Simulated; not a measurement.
# Relaxation around P on the N site in GaN

P on the N site in GaN, a crystal with space group F4̄3m: charge state −1, in a supercell of 54 atoms whose total spin moment was set to 1 μB. The atoms were relaxed with r²SCAN.

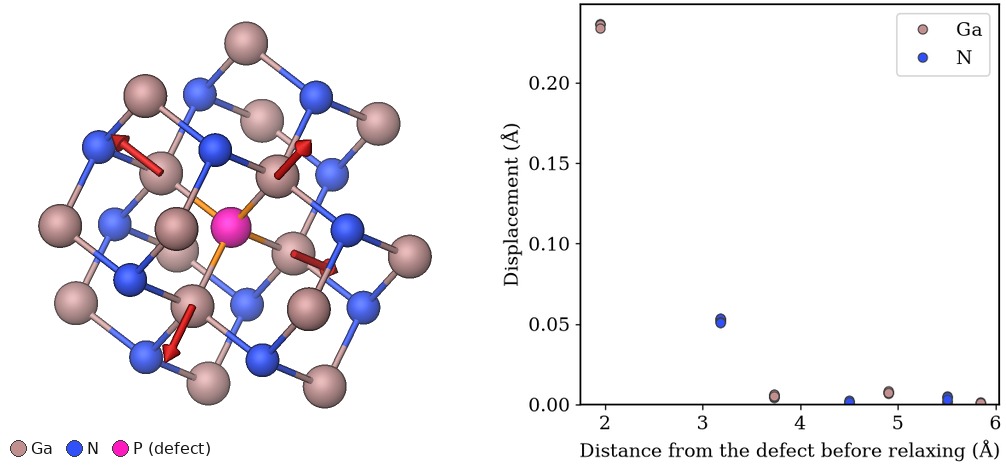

Left: the surroundings of the defect before relaxing, with arrows 6 times as long as the displacements. Right: how far each other atom moves.

The nearest neighbours of the P atom are four Ga. Their distance from it grows from 1.95 to 2.18 Å on average. The largest displacement of another atom is 0.24 Å; beyond 4.8 Å, half the shortest distance between a defect and its periodic image, no atom moves by more than 0.01 Å.

Cost of the run (relaxation of atoms, r2SCAN, spin-polarised, Ga27PN26, 54 atoms, charge -1, k-mesh 2×2×2, cutoff 500 eV): 12 min of wall time on 4 threads of Arm Neoverse V1, shared host.
